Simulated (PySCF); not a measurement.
# C₃H₆GeO: core binding energies at several levels of theory, part 2 of 3

PySCF 2.14.0. Atoms count from 0. Earlier steps stand in the parts before.

## (6) X-ray photoelectron lines: PBE, X2C

Job settings and geometry (Å):

```
{"job": {"kind": "xps", "xc": "PBE"}, "charge": 0, "multiplicity": 1}
C     -1.894571    -0.263867     0.907597
C     -1.172596    -0.054640    -0.197280
Ge     0.643972    -0.693517    -0.421796
C      1.863725     0.897591    -0.372176
O      2.358482     1.366241    -1.361309
H     -1.507023    -0.841533     1.754169
H     -2.912091     0.128638     1.016995
H     -1.610911     0.529992    -1.015683
H      0.839807    -1.391929    -1.776080
H      0.981401    -1.626535     0.758932
H      2.050445     1.367918     0.635151
```

Method: delta-SCF UKS PBE, pcX-2 on the ionised atom, pcseg-1 elsewhere, spin-free X2C.

Standard output:

```text
ground state, core basis on atom 0 (C), 144 functions
  cycle   1  E = -2286.48004646  |g| = 7.96e-01
  cycle   2  E = -2285.41741050  |g| = 2.29e+00
  cycle   3  E = -2286.59512923  |g| = 2.96e-01
  cycle   4  E = -2286.61356860  |g| = 1.42e-01
  cycle   5  E = -2286.61857944  |g| = 3.14e-02
  cycle   6  E = -2286.61881290  |g| = 1.63e-02
  cycle   7  E = -2286.61888071  |g| = 5.21e-03
  cycle   8  E = -2286.61888795  |g| = 1.31e-03
  cycle   9  E = -2286.61888861  |g| = 3.24e-04
  E(ground) = -2286.62308311 Eh
hole in C 1s of atom 0
  cycle   1  E = -2275.39360941  |g| = 1.52e+00
  cycle   2  E = -2273.01570213  |g| = 2.40e+00
  cycle   3  E = -2274.93340164  |g| = 1.33e+00
  cycle   4  E = -2275.89772026  |g| = 4.05e-01
  cycle   5  E = -2275.93903190  |g| = 2.74e-01
  cycle   6  E = -2275.96624840  |g| = 1.24e-01
  cycle   7  E = -2275.97278963  |g| = 3.86e-02
  cycle   8  E = -2275.97390638  |g| = 7.53e-03
  cycle   9  E = -2275.97394087  |g| = 2.94e-03
  cycle  10  E = -2275.97394338  |g| = 1.24e-03
  cycle  11  E = -2275.97394428  |g| = 5.98e-04
  cycle  12  E = -2275.97394491  |g| = 2.00e-04
  E(ion) = -2275.97818677 Eh   <S^2> = 0.7766   hole on atom = 1.000   binding energy = 289.662 eV
ground state, core basis on atom 1 (C), 144 functions
  cycle   1  E = -2286.61967405  |g| = 7.40e-02
  cycle   2  E = -2286.61886699  |g| = 5.90e-02
  cycle   3  E = -2286.61841911  |g| = 7.14e-02
  cycle   4  E = -2286.61979758  |g| = 6.84e-03
  cycle   5  E = -2286.61980794  |g| = 1.79e-03
  cycle   6  E = -2286.61980779  |g| = 5.24e-04
  cycle   7  E = -2286.61980781  |g| = 1.17e-04
  E(ground) = -2286.62406137 Eh
hole in C 1s of atom 1
  cycle   1  E = -2275.39250741  |g| = 1.53e+00
  cycle   2  E = -2272.48051968  |g| = 2.54e+00
  cycle   3  E = -2273.92862244  |g| = 1.73e+00
  cycle   4  E = -2275.92415362  |g| = 3.33e-01
  cycle   5  E = -2275.85631020  |g| = 5.09e-01
  cycle   6  E = -2275.97127475  |g| = 1.04e-01
  cycle   7  E = -2275.97593164  |g| = 3.01e-02
  cycle   8  E = -2275.97635966  |g| = 8.51e-03
  cycle   9  E = -2275.97639911  |g| = 3.56e-03
  cycle  10  E = -2275.97640845  |g| = 1.06e-03
  cycle  11  E = -2275.97641109  |g| = 5.26e-04
  cycle  12  E = -2275.97641328  |g| = 1.73e-04
  E(ion) = -2275.98069168 Eh   <S^2> = 0.7742   hole on atom = 1.000   binding energy = 289.621 eV
ground state, core basis on atom 3 (C), 144 functions
  cycle   1  E = -2286.62271036  |g| = 7.88e-02
  cycle   2  E = -2286.62102230  |g| = 9.66e-02
  cycle   3  E = -2286.62197905  |g| = 7.07e-02
  cycle   4  E = -2286.62290447  |g| = 1.75e-02
  cycle   5  E = -2286.62298391  |g| = 3.31e-03
  cycle   6  E = -2286.62298699  |g| = 9.91e-04
  cycle   7  E = -2286.62298562  |g| = 1.55e-04
  E(ground) = -2286.62723417 Eh
hole in C 1s of atom 3
  cycle   1  E = -2275.32295364  |g| = 1.51e+00
  cycle   2  E = -2272.39397637  |g| = 2.56e+00
  cycle   3  E = -2272.67862204  |g| = 1.87e+00
  cycle   4  E = -2274.83987764  |g| = 1.16e+00
  cycle   5  E = -2275.82671155  |g| = 3.03e-01
  cycle   6  E = -2275.85984902  |g| = 2.31e-01
  cycle   7  E = -2275.87630054  |g| = 1.20e-01
  cycle   8  E = -2275.88494272  |g| = 6.95e-02
  cycle   9  E = -2275.88484908  |g| = 6.01e-02
  cycle  10  E = -2275.88785803  |g| = 6.84e-03
  cycle  11  E = -2275.88788705  |g| = 3.05e-03
  cycle  12  E = -2275.88789226  |g| = 2.52e-03
  cycle  13  E = -2275.88790217  |g| = 8.97e-04
  cycle  14  E = -2275.88790671  |g| = 3.96e-04
  E(ion) = -2275.89207198 Eh   <S^2> = 0.7957   hole on atom = 1.000   binding energy = 292.119 eV
ground state, core basis on atom 4 (O), 144 functions
  cycle   1  E = -2286.64598461  |g| = 1.20e-01
  cycle   2  E = -2286.64172751  |g| = 1.58e-01
  cycle   3  E = -2286.64421968  |g| = 1.09e-01
  cycle   4  E = -2286.64644991  |g| = 5.13e-03
  cycle   5  E = -2286.64645796  |g| = 2.87e-03
  cycle   6  E = -2286.64645905  |g| = 7.90e-04
  cycle   7  E = -2286.64645775  |g| = 2.08e-04
  E(ground) = -2286.65081198 Eh
hole in O 1s of atom 4
  cycle   1  E = -2266.06299338  |g| = 2.24e+00
  cycle   2  E = -2263.91533672  |g| = 2.72e+00
  cycle   3  E = -2264.29867235  |g| = 1.71e+00
  cycle   4  E = -2265.65567364  |g| = 1.05e+00
  cycle   5  E = -2266.73911856  |g| = 4.75e-01
  cycle   6  E = -2266.84299606  |g| = 2.84e-01
  cycle   7  E = -2266.87651386  |g| = 1.77e-01
  cycle   8  E = -2266.89407203  |g| = 1.10e-01
  cycle   9  E = -2266.89765707  |g| = 5.74e-02
  cycle  10  E = -2266.90062205  |g| = 7.16e-03
  cycle  11  E = -2266.90065942  |g| = 2.18e-03
  cycle  12  E = -2266.90066273  |g| = 5.39e-04
  cycle  13  E = -2266.90066320  |g| = 1.94e-04
  E(ion) = -2266.90501138 Eh   <S^2> = 0.7607   hole on atom = 1.000   binding energy = 537.311 eV
```

It took 18 s on 1 thread of Arm Neoverse V1, shared host; peak memory 0.56 GiB.

The holes in one table. −ε is the ground-state orbital energy:

```
     hole  stands for           environment  ΔSCF (eV)  −ε (eV)   ⟨S²⟩
C1s on C0          C0  terminal =CH2 carbon     289.66    269.6  0.777
C1s on C1          C1             alkene CH     289.62    269.6  0.774
C1s on C3          C3       carbonyl carbon     292.12    271.6  0.796
O1s on O4          O4       carbonyl oxygen     537.31    511.1  0.761
```

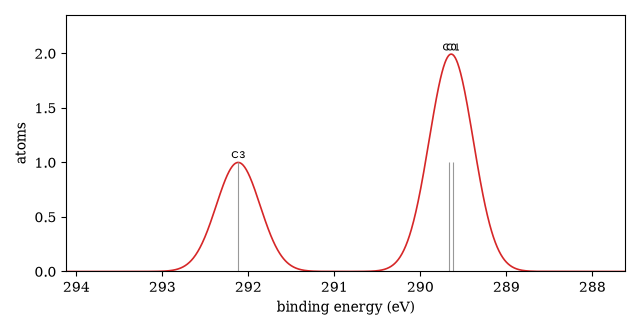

The C1s photoelectron lines, weighted by the number of atoms. Lines are broadened to a width of 0.60 eV (Gaussian).

## (7) X-ray photoelectron lines: HF, X2C

Settings changed since step 6:

```diff
@@ -1,2 +1,2 @@
-{"job": {"kind": "xps", "xc": "PBE"}, "charge": 0, "multiplicity": 1}
+{"job": {"kind": "xps", "xc": "HF"}, "charge": 0, "multiplicity": 1}
 C     -1.894571    -0.263867     0.907597
```

With the program's defaults for keys left out, this is: delta-SCF UKS HF, pcX-2 on the ionised atom, pcseg-1 elsewhere, spin-free X2C.

Standard output:

```text
ground state, core basis on atom 0 (C), 144 functions
  cycle   1  E = -2284.14897207  |g| = 7.01e-01
  cycle   2  E = -2284.22033734  |g| = 5.78e-01
  cycle   3  E = -2284.28280711  |g| = 6.75e-02
  cycle   4  E = -2284.28510782  |g| = 2.15e-02
  cycle   5  E = -2284.28534443  |g| = 8.88e-03
  cycle   6  E = -2284.28540402  |g| = 3.58e-03
  cycle   7  E = -2284.28541209  |g| = 8.47e-04
  cycle   8  E = -2284.28541252  |g| = 1.82e-04
  E(ground) = -2284.28541252 Eh
hole in C 1s of atom 0
  cycle   1  E = -2273.02420149  |g| = 1.49e+00
  cycle   2  E = -2273.34091405  |g| = 8.73e-01
  cycle   3  E = -2273.59466146  |g| = 1.23e-01
  cycle   4  E = -2273.60298952  |g| = 3.86e-02
  cycle   5  E = -2273.60441054  |g| = 2.27e-02
  cycle   6  E = -2273.60588508  |g| = 1.50e-02
  cycle   7  E = -2273.60690099  |g| = 1.15e-02
  cycle   8  E = -2273.60768453  |g| = 8.27e-03
  cycle   9  E = -2273.60821996  |g| = 4.40e-03
  cycle  10  E = -2273.60833839  |g| = 1.88e-03
  cycle  11  E = -2273.60834970  |g| = 7.70e-04
  cycle  12  E = -2273.60835169  |g| = 3.59e-04
  E(ion) = -2273.60835169 Eh   <S^2> = 0.9368   hole on atom = 1.000   binding energy = 290.538 eV
ground state, core basis on atom 1 (C), 144 functions
  cycle   1  E = -2284.28833994  |g| = 2.75e-02
  cycle   2  E = -2284.28842082  |g| = 5.62e-03
  cycle   3  E = -2284.28842720  |g| = 3.35e-03
  cycle   4  E = -2284.28842987  |g| = 3.50e-04
  E(ground) = -2284.28842987 Eh
hole in C 1s of atom 1
  cycle   1  E = -2273.03710712  |g| = 1.50e+00
  cycle   2  E = -2273.32239711  |g| = 9.27e-01
  cycle   3  E = -2273.61285040  |g| = 1.34e-01
  cycle   4  E = -2273.62162211  |g| = 3.71e-02
  cycle   5  E = -2273.62287731  |g| = 2.21e-02
  cycle   6  E = -2273.62420280  |g| = 1.73e-02
  cycle   7  E = -2273.62517853  |g| = 1.42e-02
  cycle   8  E = -2273.62638837  |g| = 1.11e-02
  cycle   9  E = -2273.62755369  |g| = 5.25e-03
  cycle  10  E = -2273.62777057  |g| = 1.68e-03
  cycle  11  E = -2273.62778108  |g| = 6.58e-04
  cycle  12  E = -2273.62778247  |g| = 4.14e-04
  E(ion) = -2273.62778247 Eh   <S^2> = 0.9849   hole on atom = 1.000   binding energy = 290.091 eV
ground state, core basis on atom 3 (C), 144 functions
  cycle   1  E = -2284.29285695  |g| = 3.77e-02
  cycle   2  E = -2284.29310457  |g| = 1.20e-02
  cycle   3  E = -2284.29313277  |g| = 6.10e-03
  cycle   4  E = -2284.29314162  |g| = 1.29e-03
  cycle   5  E = -2284.29314222  |g| = 4.79e-04
  E(ground) = -2284.29314222 Eh
hole in C 1s of atom 3
  cycle   1  E = -2272.95839664  |g| = 1.48e+00
  cycle   2  E = -2273.21702780  |g| = 9.53e-01
  cycle   3  E = -2273.49355426  |g| = 2.33e-01
  cycle   4  E = -2273.51389505  |g| = 7.15e-02
  cycle   5  E = -2273.51696500  |g| = 2.98e-02
  cycle   6  E = -2273.51936839  |g| = 2.84e-02
  cycle   7  E = -2273.52031251  |g| = 2.89e-02
  cycle   8  E = -2273.51601278  |g| = 2.46e-02
  cycle   9  E = -2273.50977788  |g| = 1.53e-02
  cycle  10  E = -2273.50932939  |g| = 8.82e-03
[... 30 cycles left out ...]
  cycle  41  E = -2273.50635982  |g| = 1.49e-02
  cycle  42  E = -2273.50573008  |g| = 1.77e-02
  cycle  43  E = -2273.50516239  |g| = 2.01e-02
  cycle  44  E = -2273.50531619  |g| = 1.95e-02
  cycle  45  E = -2273.50948941  |g| = 6.45e-03
  cycle  46  E = -2273.50803186  |g| = 7.69e-03
  cycle  47  E = -2273.50449092  |g| = 2.28e-02
  cycle  48  E = -2273.50291221  |g| = 2.90e-02
  cycle  49  E = -2273.50940747  |g| = 6.35e-03
  cycle  50  E = -2273.51048573  |g| = 9.57e-03
hole again with damping 0.5
  cycle   1  E = -2272.95839664  |g| = 1.48e+00
  cycle   2  E = -2273.21702780  |g| = 9.53e-01
  cycle   3  E = -2273.50836542  |g| = 1.13e-01
  cycle   4  E = -2273.51347120  |g| = 5.47e-02
  cycle   5  E = -2273.51517408  |g| = 3.85e-02
  cycle   6  E = -2273.51738574  |g| = 2.92e-02
  cycle   7  E = -2273.51954274  |g| = 2.87e-02
  cycle   8  E = -2273.52097101  |g| = 2.93e-02
  cycle   9  E = -2273.51420763  |g| = 2.24e-02
  cycle  10  E = -2273.50989571  |g| = 1.51e-02
[... 60 cycles left out ...]
  cycle  71  E = -2273.50736510  |g| = 1.03e-02
  cycle  72  E = -2273.50822920  |g| = 6.94e-03
  cycle  73  E = -2273.50846057  |g| = 6.30e-03
  cycle  74  E = -2273.50942979  |g| = 6.28e-03
  cycle  75  E = -2273.50719829  |g| = 1.12e-02
  cycle  76  E = -2273.50730986  |g| = 1.07e-02
  cycle  77  E = -2273.50729611  |g| = 1.07e-02
  cycle  78  E = -2273.50754916  |g| = 9.65e-03
  cycle  79  E = -2273.50738941  |g| = 1.04e-02
  cycle  80  E = -2273.50772809  |g| = 8.92e-03
hole again, all orbitals by overlap
  cycle   1  E = -2272.95839664  |g| = 1.48e+00
  cycle   2  E = -2273.21702780  |g| = 9.53e-01
  cycle   3  E = -2273.50836542  |g| = 1.13e-01
  cycle   4  E = -2273.51347120  |g| = 5.47e-02
  cycle   5  E = -2273.51517408  |g| = 3.85e-02
  cycle   6  E = -2273.51738574  |g| = 2.92e-02
  cycle   7  E = -2273.51954274  |g| = 2.87e-02
  cycle   8  E = -2273.52097101  |g| = 2.93e-02
  cycle   9  E = -2273.51420763  |g| = 2.24e-02
  cycle  10  E = -2273.50989571  |g| = 1.51e-02
[... 60 cycles left out ...]
  cycle  71  E = -2273.50736510  |g| = 1.03e-02
  cycle  72  E = -2273.50822920  |g| = 6.94e-03
  cycle  73  E = -2273.50846057  |g| = 6.30e-03
  cycle  74  E = -2273.50942979  |g| = 6.28e-03
  cycle  75  E = -2273.50719829  |g| = 1.12e-02
  cycle  76  E = -2273.50730986  |g| = 1.07e-02
  cycle  77  E = -2273.50729611  |g| = 1.07e-02
  cycle  78  E = -2273.50754916  |g| = 9.65e-03
  cycle  79  E = -2273.50738941  |g| = 1.04e-02
  cycle  80  E = -2273.50772809  |g| = 8.92e-03
  E(ion) = -2273.50772809 Eh   <S^2> = 1.0235   hole on atom = 1.000   binding energy = 293.486 eV
ground state, core basis on atom 4 (O), 144 functions
  cycle   1  E = -2284.31530644  |g| = 3.63e-02
  cycle   2  E = -2284.31541300  |g| = 1.51e-02
  cycle   3  E = -2284.31544465  |g| = 6.78e-03
  cycle   4  E = -2284.31545294  |g| = 5.42e-04
  cycle   5  E = -2284.31545311  |g| = 2.08e-04
  E(ground) = -2284.31545311 Eh
hole in O 1s of atom 4
  cycle   1  E = -2263.72998430  |g| = 2.19e+00
  cycle   2  E = -2264.24062249  |g| = 1.22e+00
  cycle   3  E = -2264.56051949  |g| = 1.17e-01
  cycle   4  E = -2264.56605134  |g| = 3.19e-02
  cycle   5  E = -2264.56685075  |g| = 1.56e-02
  cycle   6  E = -2264.56720235  |g| = 5.35e-03
  cycle   7  E = -2264.56724714  |g| = 2.81e-03
  cycle   8  E = -2264.56725972  |g| = 1.49e-03
  cycle   9  E = -2264.56726409  |g| = 4.63e-04
  E(ion) = -2264.56726409 Eh   <S^2> = 0.7748   hole on atom = 1.000   binding energy = 537.376 eV
```

Wall time 78 s (1 thread of Arm Neoverse V1, shared host); peak memory 0.48 GiB.

**What went wrong.** The run did not converge. Numbers from the part that failed are no properties of the molecule.

## (8) X-ray photoelectron lines: SCAN, X2C

Settings changed since step 7:

```diff
@@ -1,2 +1,2 @@
-{"job": {"kind": "xps", "xc": "HF"}, "charge": 0, "multiplicity": 1}
+{"job": {"kind": "xps", "basis": "pcX-1"}, "charge": 0, "multiplicity": 1}
 C     -1.894571    -0.263867     0.907597
```

Method: delta-SCF UKS SCAN, pcX-1 on the ionised atom, pcseg-1 elsewhere, spin-free X2C.

Standard output:

```text
ground state, core basis on atom 0 (C), 123 functions
  cycle   1  E = -2286.90151719  |g| = 7.13e-01
  cycle   2  E = -2286.27683908  |g| = 1.82e+00
  cycle   3  E = -2286.99954191  |g| = 2.25e-01
  cycle   4  E = -2287.01069096  |g| = 8.32e-02
  cycle   5  E = -2287.01243953  |g| = 2.67e-02
  cycle   6  E = -2287.01260280  |g| = 1.29e-02
  cycle   7  E = -2287.01264224  |g| = 3.40e-03
  cycle   8  E = -2287.01264589  |g| = 9.53e-04
  cycle   9  E = -2287.01264613  |g| = 2.38e-04
  E(ground) = -2287.15354931 Eh
hole in C 1s of atom 0
  cycle   1  E = -2275.75131387  |g| = 1.50e+00
  cycle   2  E = -2273.76441703  |g| = 2.17e+00
  cycle   3  E = -2275.44397059  |g| = 1.22e+00
  cycle   4  E = -2276.28151334  |g| = 3.34e-01
  cycle   5  E = -2276.31021393  |g| = 2.30e-01
  cycle   6  E = -2276.33197759  |g| = 8.61e-02
  cycle   7  E = -2276.33516690  |g| = 2.74e-02
  cycle   8  E = -2276.33572177  |g| = 6.97e-03
  cycle   9  E = -2276.33576245  |g| = 4.73e-03
  cycle  10  E = -2276.33578548  |g| = 2.03e-03
  cycle  11  E = -2276.33579293  |g| = 9.45e-04
  cycle  12  E = -2276.33579327  |g| = 3.36e-04
  E(ion) = -2276.47633022 Eh   <S^2> = 0.7963   hole on atom = 1.000   binding energy = 290.542 eV
ground state, core basis on atom 1 (C), 123 functions
  cycle   1  E = -2287.01183940  |g| = 6.02e-02
  cycle   2  E = -2287.00820904  |g| = 1.29e-01
  cycle   3  E = -2287.01271993  |g| = 6.80e-03
  cycle   4  E = -2287.01272880  |g| = 5.19e-03
  cycle   5  E = -2287.01273274  |g| = 2.68e-03
  cycle   6  E = -2287.01273403  |g| = 5.72e-04
  cycle   7  E = -2287.01273416  |g| = 1.74e-04
  E(ground) = -2287.15366448 Eh
hole in C 1s of atom 1
  cycle   1  E = -2275.75141770  |g| = 1.51e+00
  cycle   2  E = -2273.24877702  |g| = 2.31e+00
  cycle   3  E = -2274.59156435  |g| = 1.62e+00
  cycle   4  E = -2276.28926353  |g| = 3.27e-01
  cycle   5  E = -2276.26414031  |g| = 3.98e-01
  cycle   6  E = -2276.33659632  |g| = 7.49e-02
  cycle   7  E = -2276.33863986  |g| = 3.03e-02
  cycle   8  E = -2276.33921642  |g| = 6.67e-03
  cycle   9  E = -2276.33930522  |g| = 5.01e-03
  cycle  10  E = -2276.33937184  |g| = 3.24e-03
  cycle  11  E = -2276.33941307  |g| = 3.24e-03
  cycle  12  E = -2276.33943623  |g| = 1.53e-03
  cycle  13  E = -2276.33944128  |g| = 7.29e-04
  cycle  14  E = -2276.33944414  |g| = 2.60e-04
  E(ion) = -2276.47918283 Eh   <S^2> = 0.8257   hole on atom = 1.000   binding energy = 290.467 eV
ground state, core basis on atom 3 (C), 123 functions
  cycle   1  E = -2287.01088570  |g| = 5.19e-02
  cycle   2  E = -2287.00878022  |g| = 1.04e-01
  cycle   3  E = -2287.01146663  |g| = 1.58e-02
  cycle   4  E = -2287.01151201  |g| = 7.49e-03
  cycle   5  E = -2287.01152323  |g| = 3.63e-03
  cycle   6  E = -2287.01152474  |g| = 4.58e-04
  E(ground) = -2287.15232629 Eh
hole in C 1s of atom 3
  cycle   1  E = -2275.67449894  |g| = 1.49e+00
  cycle   2  E = -2273.17760870  |g| = 2.31e+00
  cycle   3  E = -2273.11153824  |g| = 1.85e+00
  cycle   4  E = -2276.07352978  |g| = 6.45e-01
  cycle   5  E = -2276.17378079  |g| = 3.55e-01
  cycle   6  E = -2276.22986392  |g| = 1.24e-01
  cycle   7  E = -2276.23939187  |g| = 4.47e-02
  cycle   8  E = -2276.24096744  |g| = 1.46e-02
  cycle   9  E = -2276.24126513  |g| = 1.43e-02
  cycle  10  E = -2276.24146897  |g| = 9.42e-03
  cycle  11  E = -2276.24175848  |g| = 7.00e-03
  cycle  12  E = -2276.24189258  |g| = 3.38e-03
  cycle  13  E = -2276.24190486  |g| = 1.26e-03
  cycle  14  E = -2276.24190925  |g| = 1.09e-03
  cycle  15  E = -2276.24191286  |g| = 7.63e-04
  cycle  16  E = -2276.24191617  |g| = 3.85e-04
  E(ion) = -2276.38080245 Eh   <S^2> = 0.8571   hole on atom = 1.000   binding energy = 293.108 eV
ground state, core basis on atom 4 (O), 123 functions
  cycle   1  E = -2287.01273154  |g| = 4.57e-02
  cycle   2  E = -2287.01153742  |g| = 8.47e-02
  cycle   3  E = -2287.01304904  |g| = 2.16e-02
  cycle   4  E = -2287.01313034  |g| = 6.56e-03
  cycle   5  E = -2287.01314135  |g| = 1.31e-03
  cycle   6  E = -2287.01314076  |g| = 3.28e-04
  E(ground) = -2287.15190090 Eh
hole in O 1s of atom 4
  cycle   1  E = -2266.40409818  |g| = 2.21e+00
  cycle   2  E = -2264.68770730  |g| = 2.42e+00
  cycle   3  E = -2264.82106886  |g| = 1.66e+00
  cycle   4  E = -2267.09073855  |g| = 4.32e-01
  cycle   5  E = -2267.18239505  |g| = 2.58e-01
  cycle   6  E = -2267.22112624  |g| = 1.19e-01
  cycle   7  E = -2267.22847516  |g| = 6.05e-02
  cycle   8  E = -2267.23086460  |g| = 1.82e-02
  cycle   9  E = -2267.23104724  |g| = 7.33e-03
  cycle  10  E = -2267.23107587  |g| = 2.05e-03
  cycle  11  E = -2267.23107671  |g| = 5.59e-04
  cycle  12  E = -2267.23107794  |g| = 2.02e-04
  E(ion) = -2267.37147469 Eh   <S^2> = 0.7684   hole on atom = 1.000   binding energy = 538.253 eV
```

Wall time 23 s (1 thread of Arm Neoverse V1, shared host); peak memory 0.38 GiB.

The holes in one table. −ε is the ground-state orbital energy:

```
     hole  stands for           environment          ΔSCF (eV)  −ε (eV)   ⟨S²⟩
C1s on C0          C0  terminal =CH2 carbon             290.54    274.1  0.796
C1s on C1          C1             alkene CH             290.47    274.1  0.826
C1s on C3          C3       carbonyl carbon  293.11 (doubtful)    276.1  0.857
O1s on O4          O4       carbonyl oxygen             538.25    516.8  0.768
```

Doubtful: the ion did not converge, its hole moved, or its ⟨S²⟩ is well above 0.75.

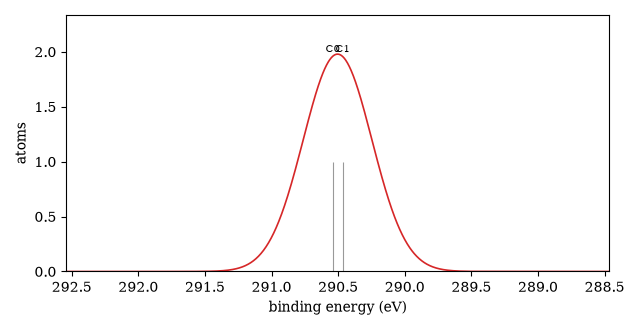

The C1s photoelectron lines, weighted by the number of atoms. Only 2 of the 3 C atoms are covered by sound results. Lines are broadened to a width of 0.60 eV (Gaussian).

(Continued in part 3 of 3.)
